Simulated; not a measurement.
Molecular dynamics of SiH₄O₃ (part 1 of 3)

The run: molecular dynamics of SiH₄O₃. Method and program: RKS r2SCANh-D4/cc-pVDZ.

It belongs to a series of runs on one base structure; here: dynamics from the highest image of the converged band. Figures and captions count atoms from 1; the log counts them from 0 in places.

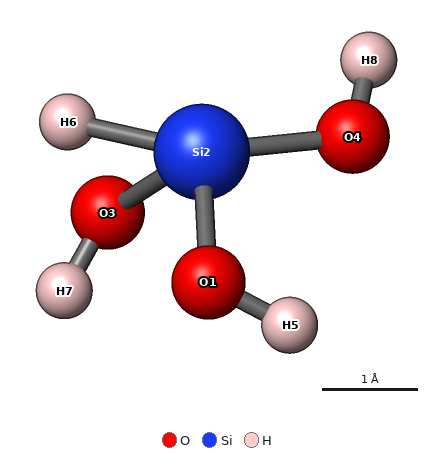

*The input geometry (ball-and-stick view, seen at a tilt; atoms are numbered from 1 in the order of the input).*

## Results in brief

```csv
quantity,value
outcome,finished
mean temperature over the second half,1972 K
trajectory,"200 steps, 100 fs"
ensemble,nve
temperature in the input,100.0 K
time step,0.5 fs
potential energy (last step),−14082.0040 eV
mean-field energy (last step),−14081.9709 eV
largest force (length of the vector) (last step),5.027 eV/Å
hardware,"2 threads of Intel Xeon (Granite Rapids), 16 GiB of memory available, shared host"
wall time,3.7 min (CPU time 7.1 min)
peak memory,0.18 GiB
```

## Remarks

So short a trajectory is not equilibrated.

## The input
```yaml
crystal:
  periodic: [false, false, false]
  atoms:
    - { symbol: O, position_ang: [0.195287, 1.590345, -0.276025] }
    - { symbol: Si, position_ang: [-0.522772, 0.173592, 0.269658] }
    - { symbol: O, position_ang: [1.004562, -0.857327, 0.81199] }
    - { symbol: O, position_ang: [-1.064861, -0.543885, -1.154379] }
    - { symbol: H, position_ang: [0.255936, 1.625055, -1.241492] }
    - { symbol: H, position_ang: [0.056065, -0.452383, 1.637918] }
    - { symbol: H, position_ang: [1.762315, -0.253189, 0.919379] }
    - { symbol: H, position_ang: [-1.594432, -1.339208, -1.02295] }
basis:
  gaussian: { orbitals: cc-pVDZ }
hamiltonian:
  xc: r2scanh
  dispersion: d4
md:
  timestep: 0.5
  n_steps: 200
  ensemble: nve
  temperature: 100.0
  initial_velocities: maxwell_boltzmann
  seed: 2855
```

Command:
```bash
dft run input.yaml --threads 2 --pin off --max-ram 3072MiB --backend cpu --events-out ev --progress --plain --runs-dir out
```

## Output
```
Engine: dft, x86_64-unknown-linux-gnu
Functional definition: r2SCANh
  parameter a = 0.1
  parameter k0 = 0.174
  parameter k1 = 0.065
  parameter a1 = 4.9479
  exchange = (1 - a)*r2scan_x(k0 = k0, k1 = k1, a1 = a1) + a*exact_x
  correlation = r2scan_c
832 factors; integrals over basis functions are off by at most 4.0e-4 eV
mean field evaluation 1: about -14070.3955 eV, gradient 7.6e1 eV
mean field evaluation 2: about -14048.0527 eV, gradient 1.3e2 eV
mean field evaluation 4: about -14080.0230 eV, gradient 1.0e1 eV
mean field evaluation 8: about -14080.2410 eV, gradient 2.1e-1 eV
mean field -14080.24107775 eV, -517.4393156770 hartree, gradient 4.5e-5 eV, S^2 0.000000; 0 other end points of the search recorded, 0 dependent functions left out
the calculation of the forces begins
reference -14080.24108575 eV, -517.4393159710 hartree; 21, 21 occupied and 59, 59 virtual orbitals, 832 factors
md step     0: t =     0.00 fs  T =   100.0 K  F+E_penalty+E_count = -14080.27349756 eV  E_kin = 0.077556 eV  conserved = -14080.19594156 eV  (25 SCF iters)
these checks for a lower state are left out or cut short: starts, cluster_reference, orbital_swaps, neighbouring_geometries, increment
832 factors; integrals over basis functions are off by at most 4.1e-4 eV
mean field evaluation 16: about -14080.2274 eV, gradient 7.1e-1 eV
mean field -14080.23849605 eV, -517.4392208015 hartree, gradient 5.3e-5 eV, S^2 0.000000; 0 other end points of the search recorded, 0 dependent functions left out
the calculation of the forces begins
reference -14080.23850406 eV, -517.4392210959 hartree; 21, 21 occupied and 59, 59 virtual orbitals, 832 factors
md step     1: t =     0.50 fs  T =    96.7 K  F+E_penalty+E_count = -14080.27087571 eV  E_kin = 0.075004 eV  conserved = -14080.19587190 eV  (28 SCF iters)
[... from here on the SCF iterations and repeated set-up lines of each step are left out, up to the last step ...]
md step     2: t =     1.00 fs  T =    87.9 K  F+E_penalty+E_count = -14080.26390801 eV  E_kin = 0.068200 eV  conserved = -14080.19570815 eV  (28 SCF iters)
md step     3: t =     1.50 fs  T =    76.9 K  F+E_penalty+E_count = -14080.25512886 eV  E_kin = 0.059604 eV  conserved = -14080.19552471 eV  (28 SCF iters)
md step     4: t =     2.00 fs  T =    67.1 K  F+E_penalty+E_count = -14080.24739797 eV  E_kin = 0.052002 eV  conserved = -14080.19539594 eV  (28 SCF iters)
md step     5: t =     2.50 fs  T =    61.1 K  F+E_penalty+E_count = -14080.24273356 eV  E_kin = 0.047366 eV  conserved = -14080.19536750 eV  (23 SCF iters)
md step     6: t =     3.00 fs  T =    59.5 K  F+E_penalty+E_count = -14080.24159304 eV  E_kin = 0.046152 eV  conserved = -14080.19544094 eV  (26 SCF iters)
md step     7: t =     3.50 fs  T =    60.9 K  F+E_penalty+E_count = -14080.24284162 eV  E_kin = 0.047265 eV  conserved = -14080.19557683 eV  (28 SCF iters)
md step     8: t =     4.00 fs  T =    62.7 K  F+E_penalty+E_count = -14080.24437264 eV  E_kin = 0.048662 eV  conserved = -14080.19571078 eV  (28 SCF iters)
md step     9: t =     4.50 fs  T =    62.3 K  F+E_penalty+E_count = -14080.24412516 eV  E_kin = 0.048348 eV  conserved = -14080.19577676 eV  (27 SCF iters)
md step    10: t =     5.00 fs  T =    58.5 K  F+E_penalty+E_count = -14080.24111870 eV  E_kin = 0.045385 eV  conserved = -14080.19573339 eV  (27 SCF iters)
md step    11: t =     5.50 fs  T =    52.2 K  F+E_penalty+E_count = -14080.23608144 eV  E_kin = 0.040493 eV  conserved = -14080.19558815 eV  (27 SCF iters)
md step    12: t =     6.00 fs  T =    46.3 K  F+E_penalty+E_count = -14080.23130146 eV  E_kin = 0.035895 eV  conserved = -14080.19540644 eV  (27 SCF iters)
md step    13: t =     6.50 fs  T =    44.2 K  F+E_penalty+E_count = -14080.22959457 eV  E_kin = 0.034308 eV  conserved = -14080.19528645 eV  (27 SCF iters)
md step    14: t =     7.00 fs  T =    48.4 K  F+E_penalty+E_count = -14080.23280176 eV  E_kin = 0.037501 eV  conserved = -14080.19530072 eV  (27 SCF iters)
md step    15: t =     7.50 fs  T =    58.4 K  F+E_penalty+E_count = -14080.24070105 eV  E_kin = 0.045258 eV  conserved = -14080.19544265 eV  (27 SCF iters)
md step    16: t =     8.00 fs  T =    71.6 K  F+E_penalty+E_count = -14080.25111777 eV  E_kin = 0.055492 eV  conserved = -14080.19562564 eV  (27 SCF iters)
md step    17: t =     8.50 fs  T =    84.5 K  F+E_penalty+E_count = -14080.26123892 eV  E_kin = 0.065500 eV  conserved = -14080.19573896 eV  (26 SCF iters)
md step    18: t =     9.00 fs  T =    94.9 K  F+E_penalty+E_count = -14080.26930522 eV  E_kin = 0.073591 eV  conserved = -14080.19571408 eV  (26 SCF iters)
md step    19: t =     9.50 fs  T =   103.3 K  F+E_penalty+E_count = -14080.27568407 eV  E_kin = 0.080129 eV  conserved = -14080.19555516 eV  (27 SCF iters)
md step    20: t =    10.00 fs  T =   112.8 K  F+E_penalty+E_count = -14080.28283836 eV  E_kin = 0.087514 eV  conserved = -14080.19532458 eV  (27 SCF iters)
md step    21: t =    10.50 fs  T =   128.0 K  F+E_penalty+E_count = -14080.29437972 eV  E_kin = 0.099274 eV  conserved = -14080.19510555 eV  (27 SCF iters)
md step    22: t =    11.00 fs  T =   153.2 K  F+E_penalty+E_count = -14080.31378137 eV  E_kin = 0.118818 eV  conserved = -14080.19496289 eV  (27 SCF iters)
md step    23: t =    11.50 fs  T =   191.4 K  F+E_penalty+E_count = -14080.34335884 eV  E_kin = 0.148439 eV  conserved = -14080.19491985 eV  (27 SCF iters)
md step    24: t =    12.00 fs  T =   243.6 K  F+E_penalty+E_count = -14080.38389641 eV  E_kin = 0.188941 eV  conserved = -14080.19495522 eV  (27 SCF iters)
md step    25: t =    12.50 fs  T =   309.4 K  F+E_penalty+E_count = -14080.43497796 eV  E_kin = 0.239961 eV  conserved = -14080.19501687 eV  (27 SCF iters)
md step    26: t =    13.00 fs  T =   387.8 K  F+E_penalty+E_count = -14080.49581828 eV  E_kin = 0.300776 eV  conserved = -14080.19504201 eV  (27 SCF iters)
md step    27: t =    13.50 fs  T =   478.7 K  F+E_penalty+E_count = -14080.56626845 eV  E_kin = 0.371290 eV  conserved = -14080.19497889 eV  (27 SCF iters)
md step    28: t =    14.00 fs  T =   583.9 K  F+E_penalty+E_count = -14080.64763398 eV  E_kin = 0.452823 eV  conserved = -14080.19481050 eV  (26 SCF iters)
md step    29: t =    14.50 fs  T =   707.0 K  F+E_penalty+E_count = -14080.74291995 eV  E_kin = 0.548344 eV  conserved = -14080.19457636 eV  (26 SCF iters)
md step    30: t =    15.00 fs  T =   853.3 K  F+E_penalty+E_count = -14080.85618357 eV  E_kin = 0.661809 eV  conserved = -14080.19437486 eV  (26 SCF iters)
md step    31: t =    15.50 fs  T =  1027.2 K  F+E_penalty+E_count = -14080.99101528 eV  E_kin = 0.796692 eV  conserved = -14080.19432347 eV  (26 SCF iters)
md step    32: t =    16.00 fs  T =  1230.4 K  F+E_penalty+E_count = -14081.14876355 eV  E_kin = 0.954271 eV  conserved = -14080.19449245 eV  (26 SCF iters, 3 dispersion substeps)
md step    33: t =    16.50 fs  T =  1460.4 K  F+E_penalty+E_count = -14081.32750924 eV  E_kin = 1.132649 eV  conserved = -14080.19486000 eV  (26 SCF iters, 3 dispersion substeps)
md step    34: t =    17.00 fs  T =  1711.1 K  F+E_penalty+E_count = -14081.52242651 eV  E_kin = 1.327093 eV  conserved = -14080.19533388 eV  (26 SCF iters, 3 dispersion substeps)
md step    35: t =    17.50 fs  T =  1974.5 K  F+E_penalty+E_count = -14081.72718537 eV  E_kin = 1.531359 eV  conserved = -14080.19582640 eV  (26 SCF iters, 3 dispersion substeps)
md step    36: t =    18.00 fs  T =  2242.3 K  F+E_penalty+E_count = -14081.93533864 eV  E_kin = 1.739035 eV  conserved = -14080.19630387 eV  (25 SCF iters, 3 dispersion substeps)
md step    37: t =    18.50 fs  T =  2506.7 K  F+E_penalty+E_count = -14082.14087992 eV  E_kin = 1.944093 eV  conserved = -14080.19678691 eV  (26 SCF iters, 3 dispersion substeps)
md step    38: t =    19.00 fs  T =  2760.1 K  F+E_penalty+E_count = -14082.33793872 eV  E_kin = 2.140626 eV  conserved = -14080.19731228 eV  (25 SCF iters, 3 dispersion substeps)
md step    39: t =    19.50 fs  T =  2994.3 K  F+E_penalty+E_count = -14082.52016684 eV  E_kin = 2.322278 eV  conserved = -14080.19788869 eV  (25 SCF iters, 3 dispersion substeps)
md step    40: t =    20.00 fs  T =  3200.3 K  F+E_penalty+E_count = -14082.68047889 eV  E_kin = 2.482000 eV  conserved = -14080.19847854 eV  (24 SCF iters, 3 dispersion substeps)
md step    41: t =    20.50 fs  T =  3368.5 K  F+E_penalty+E_count = -14082.81149168 eV  E_kin = 2.612485 eV  conserved = -14080.19900669 eV  (24 SCF iters, 3 dispersion substeps)
md step    42: t =    21.00 fs  T =  3490.6 K  F+E_penalty+E_count = -14082.90654325 eV  E_kin = 2.707159 eV  conserved = -14080.19938462 eV  (24 SCF iters, 3 dispersion substeps)
md step    43: t =    21.50 fs  T =  3560.5 K  F+E_penalty+E_count = -14082.96095746 eV  E_kin = 2.761416 eV  conserved = -14080.19954165 eV  (24 SCF iters, 3 dispersion substeps)
md step    44: t =    22.00 fs  T =  3576.3 K  F+E_penalty+E_count = -14082.97311420 eV  E_kin = 2.773667 eV  conserved = -14080.19944690 eV  (24 SCF iters, 3 dispersion substeps)
md step    45: t =    22.50 fs  T =  3540.5 K  F+E_penalty+E_count = -14082.94497464 eV  E_kin = 2.745862 eV  conserved = -14080.19911281 eV  (24 SCF iters, 3 dispersion substeps)
md step    46: t =    23.00 fs  T =  3459.8 K  F+E_penalty+E_count = -14082.88190953 eV  E_kin = 2.683295 eV  conserved = -14080.19861414 eV  (25 SCF iters, 3 dispersion substeps)
md step    47: t =    23.50 fs  T =  3344.1 K  F+E_penalty+E_count = -14082.79160560 eV  E_kin = 2.593528 eV  conserved = -14080.19807774 eV  (25 SCF iters, 3 dispersion substeps)
md step    48: t =    24.00 fs  T =  3203.6 K  F+E_penalty+E_count = -14082.68218860 eV  E_kin = 2.484553 eV  conserved = -14080.19763513 eV  (24 SCF iters, 3 dispersion substeps)
md step    49: t =    24.50 fs  T =  3046.7 K  F+E_penalty+E_count = -14082.56023539 eV  E_kin = 2.362872 eV  conserved = -14080.19736326 eV  (28 SCF iters, 3 dispersion substeps)
md step    50: t =    25.00 fs  T =  2878.4 K  F+E_penalty+E_count = -14082.42964058 eV  E_kin = 2.232404 eV  conserved = -14080.19723704 eV  (28 SCF iters, 3 dispersion substeps)
md step    51: t =    25.50 fs  T =  2701.1 K  F+E_penalty+E_count = -14082.29204441 eV  E_kin = 2.094889 eV  conserved = -14080.19715530 eV  (29 SCF iters, 3 dispersion substeps)
md step    52: t =    26.00 fs  T =  2516.1 K  F+E_penalty+E_count = -14082.14843137 eV  E_kin = 1.951415 eV  conserved = -14080.19701613 eV  (29 SCF iters, 3 dispersion substeps)
md step    53: t =    26.50 fs  T =  2326.0 K  F+E_penalty+E_count = -14082.00071282 eV  E_kin = 1.803938 eV  conserved = -14080.19677506 eV  (28 SCF iters, 3 dispersion substeps)
md step    54: t =    27.00 fs  T =  2135.2 K  F+E_penalty+E_count = -14081.85242280 eV  E_kin = 1.655968 eV  conserved = -14080.19645458 eV  (29 SCF iters, 3 dispersion substeps)
md step    55: t =    27.50 fs  T =  1949.9 K  F+E_penalty+E_count = -14081.70836059 eV  E_kin = 1.512234 eV  conserved = -14080.19612650 eV  (29 SCF iters, 3 dispersion substeps)
md step    56: t =    28.00 fs  T =  1776.3 K  F+E_penalty+E_count = -14081.57349775 eV  E_kin = 1.377631 eV  conserved = -14080.19586686 eV  (28 SCF iters, 3 dispersion substeps)
md step    57: t =    28.50 fs  T =  1619.6 K  F+E_penalty+E_count = -14081.45178567 eV  E_kin = 1.256062 eV  conserved = -14080.19572384 eV  (26 SCF iters, 3 dispersion substeps)
md step    58: t =    29.00 fs  T =  1482.4 K  F+E_penalty+E_count = -14081.34539609 eV  E_kin = 1.149696 eV  conserved = -14080.19570007 eV  (29 SCF iters, 3 dispersion substeps)
md step    59: t =    29.50 fs  T =  1365.3 K  F+E_penalty+E_count = -14081.25465082 eV  E_kin = 1.058888 eV  conserved = -14080.19576252 eV  (29 SCF iters, 3 dispersion substeps)
md step    60: t =    30.00 fs  T =  1267.1 K  F+E_penalty+E_count = -14081.17854480 eV  E_kin = 0.982685 eV  conserved = -14080.19586028 eV  (28 SCF iters, 3 dispersion substeps)
md step    61: t =    30.50 fs  T =  1185.8 K  F+E_penalty+E_count = -14081.11560178 eV  E_kin = 0.919656 eV  conserved = -14080.19594549 eV  (29 SCF iters, 3 dispersion substeps)
md step    62: t =    31.00 fs  T =  1120.1 K  F+E_penalty+E_count = -14081.06470026 eV  E_kin = 0.868701 eV  conserved = -14080.19599943 eV  (29 SCF iters, 3 dispersion substeps)
md step    63: t =    31.50 fs  T =  1069.3 K  F+E_penalty+E_count = -14081.02533400 eV  E_kin = 0.829280 eV  conserved = -14080.19605366 eV  (29 SCF iters, 3 dispersion substeps)
md step    64: t =    32.00 fs  T =  1032.6 K  F+E_penalty+E_count = -14080.99703881 eV  E_kin = 0.800851 eV  conserved = -14080.19618820 eV  (29 SCF iters, 3 dispersion substeps)
md step    65: t =    32.50 fs  T =  1008.0 K  F+E_penalty+E_count = -14080.97828696 eV  E_kin = 0.781782 eV  conserved = -14080.19650528 eV  (29 SCF iters, 3 dispersion substeps)
md step    66: t =    33.00 fs  T =   990.3 K  F+E_penalty+E_count = -14080.96513059 eV  E_kin = 0.768064 eV  conserved = -14080.19706631 eV  (29 SCF iters, 3 dispersion substeps)
md step    67: t =    33.50 fs  T =   970.3 K  F+E_penalty+E_count = -14080.95033710 eV  E_kin = 0.752522 eV  conserved = -14080.19781507 eV  (29 SCF iters, 3 dispersion substeps)
md step    68: t =    34.00 fs  T =   935.9 K  F+E_penalty+E_count = -14080.92441115 eV  E_kin = 0.725884 eV  conserved = -14080.19852682 eV  (29 SCF iters, 3 dispersion substeps)
md step    69: t =    34.50 fs  T =   877.3 K  F+E_penalty+E_count = -14080.87919959 eV  E_kin = 0.680361 eV  conserved = -14080.19883823 eV  (28 SCF iters, 3 dispersion substeps)
md step    70: t =    35.00 fs  T =   793.2 K  F+E_penalty+E_count = -14080.81347779 eV  E_kin = 0.615140 eV  conserved = -14080.19833814 eV  (28 SCF iters, 3 dispersion substeps)
md step    71: t =    35.50 fs  T =   699.0 K  F+E_penalty+E_count = -14080.73891581 eV  E_kin = 0.542152 eV  conserved = -14080.19676384 eV  (25 SCF iters, 3 dispersion substeps)
md step    72: t =    36.00 fs  T =   630.5 K  F+E_penalty+E_count = -14080.68330863 eV  E_kin = 0.489011 eV  conserved = -14080.19429734 eV  (24 SCF iters, 3 dispersion substeps)
md step    73: t =    36.50 fs  T =   638.0 K  F+E_penalty+E_count = -14080.68662188 eV  E_kin = 0.494772 eV  conserved = -14080.19184976 eV  (24 SCF iters, 3 dispersion substeps)
md step    74: t =    37.00 fs  T =   768.3 K  F+E_penalty+E_count = -14080.78667335 eV  E_kin = 0.595860 eV  conserved = -14080.19081320 eV  (24 SCF iters, 3 dispersion substeps)
md step    75: t =    37.50 fs  T =  1040.0 K  F+E_penalty+E_count = -14080.99873646 eV  E_kin = 0.806601 eV  conserved = -14080.19213576 eV  (25 SCF iters, 3 dispersion substeps)
md step    76: t =    38.00 fs  T =  1427.3 K  F+E_penalty+E_count = -14081.30242627 eV  E_kin = 1.106986 eV  conserved = -14080.19544012 eV  (26 SCF iters, 3 dispersion substeps)
md step    77: t =    38.50 fs  T =  1867.5 K  F+E_penalty+E_count = -14081.64760945 eV  E_kin = 1.448374 eV  conserved = -14080.19923581 eV  (24 SCF iters, 3 dispersion substeps)
md step    78: t =    39.00 fs  T =  2287.1 K  F+E_penalty+E_count = -14081.97588464 eV  E_kin = 1.773795 eV  conserved = -14080.20209000 eV  (24 SCF iters, 3 dispersion substeps)
md step    79: t =    39.50 fs  T =  2628.5 K  F+E_penalty+E_count = -14082.24192077 eV  E_kin = 2.038574 eV  conserved = -14080.20334683 eV  (29 SCF iters, 3 dispersion substeps)
md step    80: t =    40.00 fs  T =  2862.9 K  F+E_penalty+E_count = -14082.42351041 eV  E_kin = 2.220333 eV  conserved = -14080.20317758 eV  (29 SCF iters, 3 dispersion substeps)
md step    81: t =    40.50 fs  T =  2988.5 K  F+E_penalty+E_count = -14082.51984794 eV  E_kin = 2.317723 eV  conserved = -14080.20212462 eV  (29 SCF iters, 3 dispersion substeps)
md step    82: t =    41.00 fs  T =  3021.1 K  F+E_penalty+E_count = -14082.54380923 eV  E_kin = 2.343055 eV  conserved = -14080.20075377 eV  (30 SCF iters, 3 dispersion substeps)
md step    83: t =    41.50 fs  T =  2983.7 K  F+E_penalty+E_count = -14082.51348761 eV  E_kin = 2.314009 eV  conserved = -14080.19947815 eV  (30 SCF iters, 3 dispersion substeps)
md step    84: t =    42.00 fs  T =  2898.1 K  F+E_penalty+E_count = -14082.44615046 eV  E_kin = 2.247654 eV  conserved = -14080.19849600 eV  (30 SCF iters, 3 dispersion substeps)
md step    85: t =    42.50 fs  T =  2781.8 K  F+E_penalty+E_count = -14082.35524030 eV  E_kin = 2.157414 eV  conserved = -14080.19782588 eV  (30 SCF iters, 3 dispersion substeps)
md step    86: t =    43.00 fs  T =  2645.9 K  F+E_penalty+E_count = -14082.24937866 eV  E_kin = 2.052041 eV  conserved = -14080.19733785 eV  (30 SCF iters, 3 dispersion substeps)
md step    87: t =    43.50 fs  T =  2498.5 K  F+E_penalty+E_count = -14082.13466327 eV  E_kin = 1.937762 eV  conserved = -14080.19690093 eV  (30 SCF iters, 3 dispersion substeps)
md step    88: t =    44.00 fs  T =  2347.5 K  F+E_penalty+E_count = -14082.01709445 eV  E_kin = 1.820621 eV  conserved = -14080.19647331 eV  (30 SCF iters, 3 dispersion substeps)
md step    89: t =    44.50 fs  T =  2200.5 K  F+E_penalty+E_count = -14081.90268716 eV  E_kin = 1.706620 eV  conserved = -14080.19606708 eV  (30 SCF iters, 3 dispersion substeps)
md step    90: t =    45.00 fs  T =  2064.9 K  F+E_penalty+E_count = -14081.79720934 eV  E_kin = 1.601476 eV  conserved = -14080.19573328 eV  (30 SCF iters, 3 dispersion substeps)
md step    91: t =    45.50 fs  T =  1946.9 K  F+E_penalty+E_count = -14081.70543311 eV  E_kin = 1.509911 eV  conserved = -14080.19552184 eV  (29 SCF iters, 3 dispersion substeps)
md step    92: t =    46.00 fs  T =  1850.2 K  F+E_penalty+E_count = -14081.63035468 eV  E_kin = 1.434905 eV  conserved = -14080.19544925 eV  (30 SCF iters, 3 dispersion substeps)
md step    93: t =    46.50 fs  T =  1776.0 K  F+E_penalty+E_count = -14081.57290890 eV  E_kin = 1.377419 eV  conserved = -14080.19549030 eV  (30 SCF iters, 3 dispersion substeps)
md step    94: t =    47.00 fs  T =  1723.6 K  F+E_penalty+E_count = -14081.53233589 eV  E_kin = 1.336746 eV  conserved = -14080.19559014 eV  (27 SCF iters, 3 dispersion substeps)
md step    95: t =    47.50 fs  T =  1690.8 K  F+E_penalty+E_count = -14081.50703438 eV  E_kin = 1.311352 eV  conserved = -14080.19568287 eV  (30 SCF iters, 3 dispersion substeps)
md step    96: t =    48.00 fs  T =  1676.1 K  F+E_penalty+E_count = -14081.49559189 eV  E_kin = 1.299879 eV  conserved = -14080.19571335 eV  (29 SCF iters, 3 dispersion substeps)
md step    97: t =    48.50 fs  T =  1678.8 K  F+E_penalty+E_count = -14081.49764744 eV  E_kin = 1.301991 eV  conserved = -14080.19565659 eV  (25 SCF iters, 3 dispersion substeps)
md step    98: t =    49.00 fs  T =  1700.4 K  F+E_penalty+E_count = -14081.51426203 eV  E_kin = 1.318726 eV  conserved = -14080.19553639 eV  (25 SCF iters, 3 dispersion substeps)
md step    99: t =    49.50 fs  T =  1743.4 K  F+E_penalty+E_count = -14081.54751985 eV  E_kin = 1.352090 eV  conserved = -14080.19543010 eV  (25 SCF iters, 3 dispersion substeps)
md step   100: t =    50.00 fs  T =  1810.1 K  F+E_penalty+E_count = -14081.59931836 eV  E_kin = 1.403876 eV  conserved = -14080.19544268 eV  (24 SCF iters, 3 dispersion substeps)
md step   101: t =    50.50 fs  T =  1900.7 K  F+E_penalty+E_count = -14081.66977024 eV  E_kin = 1.474118 eV  conserved = -14080.19565262 eV  (24 SCF iters, 3 dispersion substeps)
```
